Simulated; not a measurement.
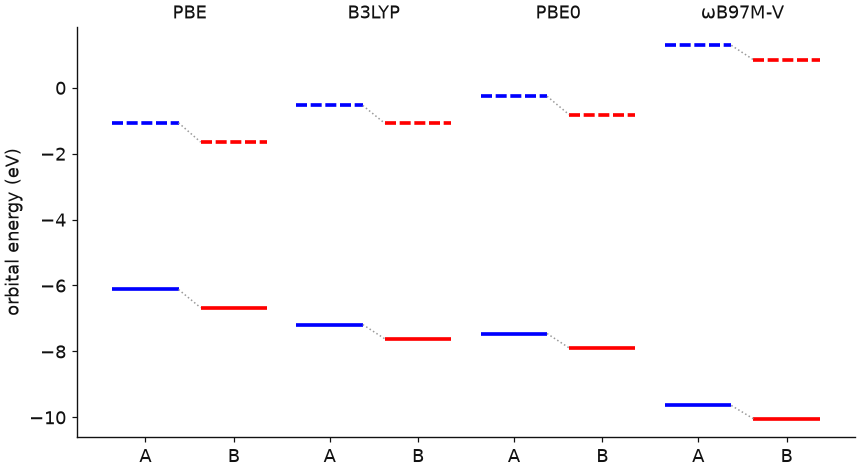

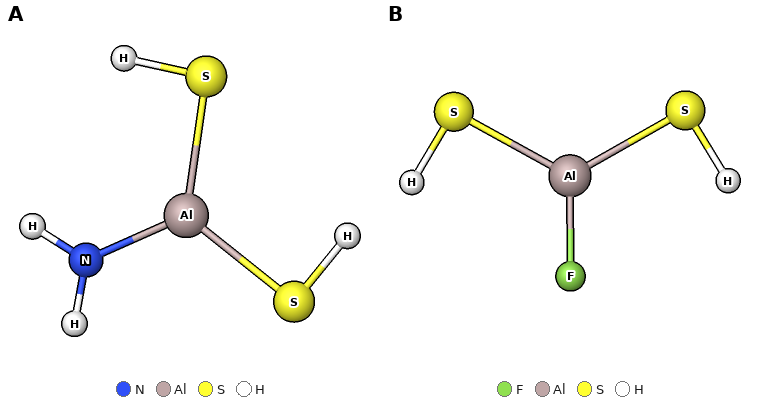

One change: A, AlNH₄S₂ (SMILES [NH2][Al]([SH])[SH]), becomes B, AlH₂S₂F (SMILES [F][Al]([SH])[SH]). NH₂ on Al is replaced by F. HOMO (solid) and LUMO (dashed) computed in def2-TZVPP at PBE0-D4/def2-TZVP geometries, both minima by their frequencies, gas phase. Empty levels above zero depend strongly on the basis.

Question: What does the change do to HOMO and LUMO?

Answer: PBE: the HOMO falls by 0.55 eV, the LUMO falls by 0.59 eV, and the separation goes from 5.06 to 5.03 eV. B3LYP: the HOMO falls by 0.43 eV, the LUMO falls by 0.54 eV, and the separation goes from 6.65 to 6.54 eV. PBE0: the HOMO falls by 0.44 eV, the LUMO falls by 0.56 eV, and the separation goes from 7.20 to 7.08 eV. ωB97M-V: the HOMO falls by 0.40 eV, the LUMO falls by 0.44 eV, and the separation goes from 10.93 to 10.89 eV.

Question: Do the functionals agree on the effect?

Answer: They agree on the direction for both levels; the HOMO shift lies between −0.55 and −0.40 eV and the LUMO shift between −0.59 and −0.44 eV, while the separations themselves differ by up to 5.9 eV between functionals.
